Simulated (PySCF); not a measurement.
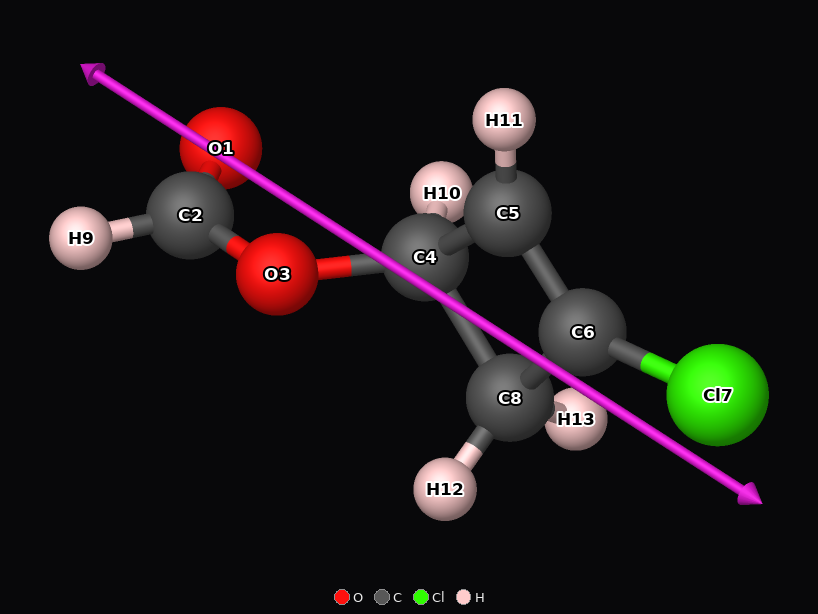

The double arrow shows the direction of the transition dipole to excited singlet state 7 (its length means nothing). The geometry was computed by an optimisation with GFN2-xTB. No frequency run is at hand to confirm it as a minimum. Method: TDDFT CAM-B3LYP/def2-SVPD, vertical, gas phase, core orbitals frozen in the response (PySCF 2.14.0).

**How is the transition polarised?**

Nearly parallel to the C6–Cl7 bond.

**Where does the transition lie, and how strong is it?**

7.62 eV (163 nm), oscillator strength 0.020, mainly HOMO → LUMO+1 (weight 0.54); transition dipole 0.83 D.

Cost: the TDDFT CAM-B3LYP/def2-SVPD run behind this (13 atoms in its input) needed 80 s of wall time on one thread (processor not recorded).
